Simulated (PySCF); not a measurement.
**Run report: C$_{6}$H$_{6}$O, NMR shielding calculation**

- system: C$_{6}$H$_{6}$O
- method: GIAO PBE0/pcSseg-1 NMR shielding, non-relativistic, gas phase (PySCF 2.14.0)

The geometry comes from this level: GFN2-xTB. Figures and captions count atoms from 1; the log counts them from 0 in places.

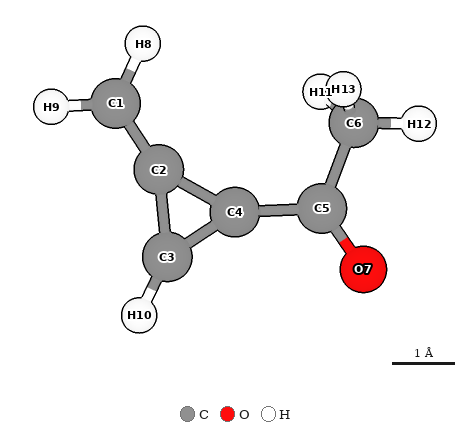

Fig. 1: The structure as given in the input (ball-and-stick view, seen at a tilt; atoms are numbered from 1 in the order of the input). Bond lengths as drawn: C–C 1.31 to 1.51 Å, C–H 1.06 to 1.09 Å and C–O 1.21 Å.

The input:
```
{"job": {"kind": "nmr", "xc": "PBE0", "basis": "pcSseg-1"}, "charge": 0, "multiplicity": 1}
C      2.144477    -0.574318     0.701009
C      1.372934     0.038854    -0.163981
C      1.162676     0.817494    -1.358519
C      0.073643     0.470782    -0.666175
C     -1.371655     0.497123    -0.520838
C     -1.877472    -0.351158     0.615738
O     -2.081596     1.150997    -1.252951
H      1.736706    -1.088563     1.554245
H      3.215219    -0.581457     0.590574
H      1.581934     1.302338    -2.208082
H     -1.550921    -1.379829     0.474553
H     -2.961650    -0.308881     0.666731
H     -1.448683     0.007105     1.549968
```

The first line tells a small driver script what to run in PySCF; the rest is the geometry in Å.

Hardware: 1 CPU thread, shared host.

Command:
```bash
OMP_NUM_THREADS=1 python <driver script> task.json out
```

Log:
```
coarse grid: 11328 points
cycle   1  E = -306.7528775629  dE =  1.310e+00  |g| = 8.268e-01  |ddm| = 3.491e+00
cycle   2  E = -306.3076504245  dE =  4.452e-01  |g| = 1.700e+00  |ddm| = 2.736e+00
cycle   3  E = -306.8900498500  dE = -5.824e-01  |g| = 1.919e-01  |ddm| = 2.140e+00
cycle   4  E = -306.8981673522  dE = -8.118e-03  |g| = 7.426e-02  |ddm| = 2.426e-01
cycle   5  E = -306.8992914788  dE = -1.124e-03  |g| = 2.597e-02  |ddm| = 9.308e-02
cycle   6  E = -306.8994662881  dE = -1.748e-04  |g| = 7.211e-03  |ddm| = 3.429e-02
cycle   7  E = -306.8994769476  dE = -1.066e-05  |g| = 2.784e-03  |ddm| = 7.274e-03
cycle   8  E = -306.8994785606  dE = -1.613e-06  |g| = 9.172e-04  |ddm| = 3.139e-03
final grid: 110688 points
cycle   9  E = -306.9529291156  dE = -8.090e-06  |g| = 1.233e-02  |ddm| = 3.802e-02
cycle  10  E = -306.9528394756  dE =  8.964e-05  |g| = 2.477e-02  |ddm| = 3.144e-02
cycle  11  E = -306.9529596282  dE = -1.202e-04  |g| = 2.090e-03  |ddm| = 2.258e-02
cycle  12  E = -306.9529605346  dE = -9.064e-07  |g| = 3.146e-04  |ddm| = 1.775e-03
cycle  13  E = -306.9529605531  dE = -1.849e-08  |g| = 1.852e-04  |ddm| = 4.983e-04
cycle  14  E = -306.9529605613  dE = -8.166e-09  |g| = 3.648e-05  |ddm| = 1.912e-04
cycle  15  E = -306.9529605616  dE = -3.020e-10  |g| = 9.416e-06  |ddm| = 4.270e-05
```

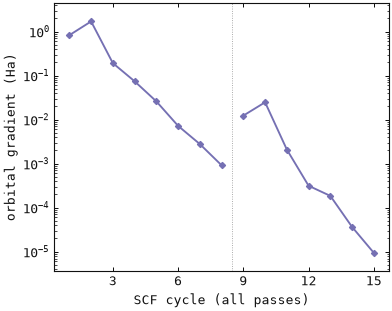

Fig. 2: Convergence of the self-consistent field: orbital gradient against the SCF cycle. The dotted line marks the change from a coarse to the final integration grid. The first 8 cycles use a coarse grid, the final grid takes over at cycle 9, and the field converges after 15 cycles in all.

```
converged SCF energy = -306.9529605616

GIAO shielding tensors (ppm)
atom      isotropic    diamagn.    paramagn.     s11        s22        s33       span
  0 C      116.608     258.021    -141.413     43.986    126.207    179.631    135.645
  1 C       61.911     256.960    -195.049    -55.774     41.127    200.381    256.155
  2 C       32.868     256.436    -223.568    -63.030    -26.789    188.424    251.454
  3 C       43.601     252.356    -208.754    -55.714     17.966    168.553    224.267
  4 C       -3.937     245.174    -249.111   -105.797     -7.527    101.511    207.308
  5 C      149.165     252.861    -103.696    126.230    134.219    187.046     60.816
  6 O     -392.781     397.844    -790.625  -1115.045   -414.498    351.199   1466.243
  7 H       27.429      32.965      -5.536     24.380     27.102     30.806      6.426
  8 H       27.317      27.834      -0.517     24.492     26.665     30.795      6.304
  9 H       23.014      34.358     -11.344     20.835     23.615     24.592      3.756
 10 H       29.024      30.649      -1.625     26.321     28.911     31.840      5.519
 11 H       29.247      28.427       0.820     26.085     27.674     33.981      7.896
 12 H       28.986      30.711      -1.726     26.160     28.807     31.990      5.830
```

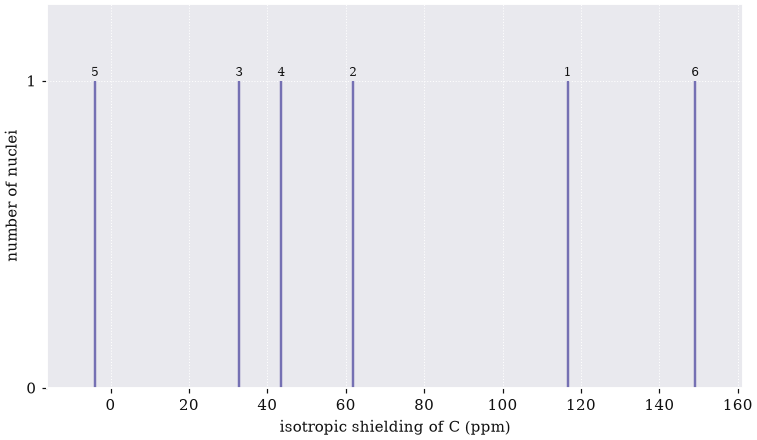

Fig. 3: Isotropic shieldings of the carbon nuclei in this fixed geometry, labelled by atom number; shielding grows to the right, so chemical shift grows to the left. The least shielded is C5 (−3.9 ppm), the most shielded C6 (149.2 ppm).

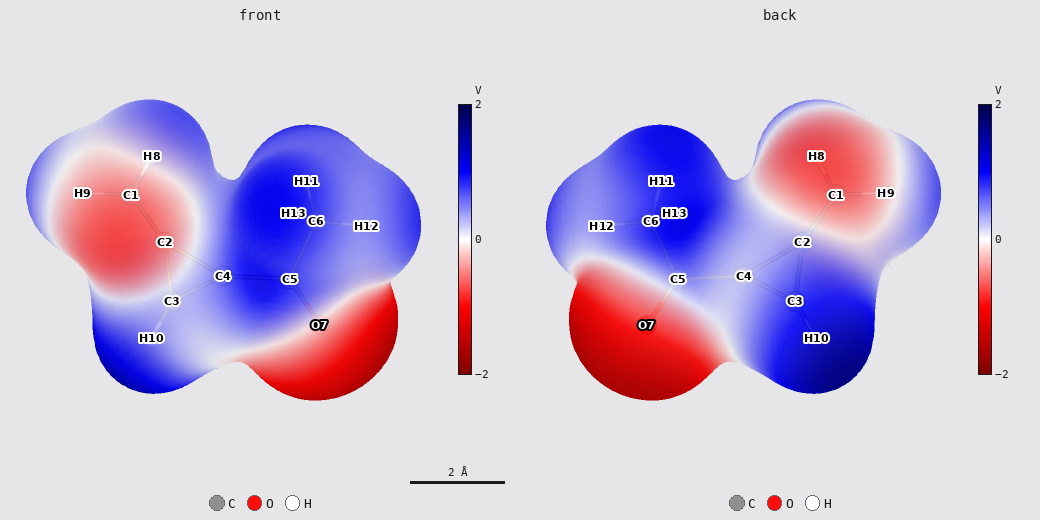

Fig. 4: The electrostatic potential painted on the density surface at 0.002 e/bohr³, seen at a tilt and from behind; red is negative and blue positive. A positive charge is drawn to the negative regions and a negative charge to the positive ones. Its dipole moment is 1.49 D.

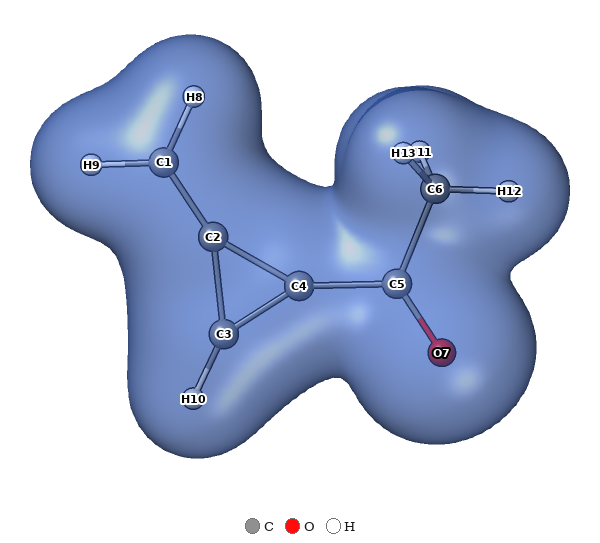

Fig. 5: Isosurface of the total electron density at 0.05 e/Å³ (blue), seen face on. At this value the surface is in one piece. On the grid the lowest density along these lines, outside the cores, is 2.8 e/Å³ (C–O, 1.21 Å), 2.3 e/Å³ (C–C, 1.31 Å), 2 e/Å³ (C–H, 1.06 Å) and 1.8 e/Å³ (C–C, 1.44 Å).

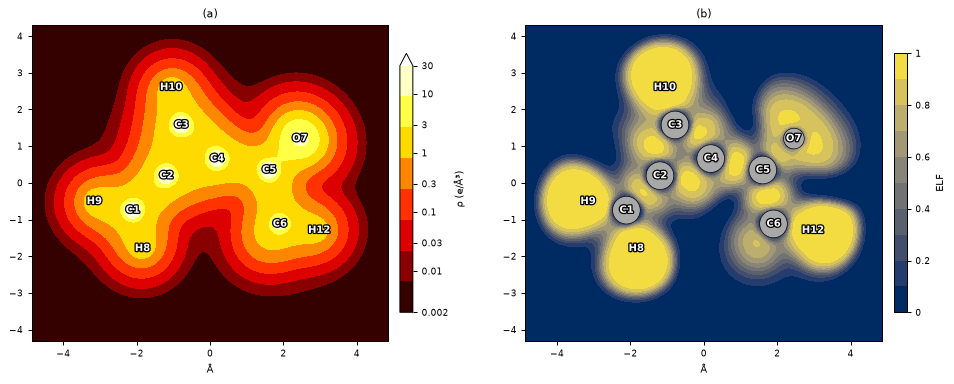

Fig. 6: (a) total electron density; (b) electron localisation function on the plane of atoms C1, C2 and C4. Grey discs, where drawn, cover atomic cores. C–C (1.44 Å): ρ is about 1.8 e/Å³ halfway; the ELF peaks at about 0.85 between the atoms, which marks a covalent bond.

Results in brief:

| quantity | value |
| --- | --- |
| outcome | converged |
| total energy | −306.952961 hartree |
| HOMO | −6.54 eV |
| LUMO | −2.40 eV |
| dipole moment | 1.49 D |
| isotropic shielding, C | −3.9 to 149.2 ppm |
| isotropic shielding, O | −392.8 ppm |
| isotropic shielding, H | 23.0 to 29.2 ppm |
| wall time | 20 s |
| peak memory | 0.72 GiB |

Hardware: one thread of Arm Neoverse V1. The machine was shared with other jobs.
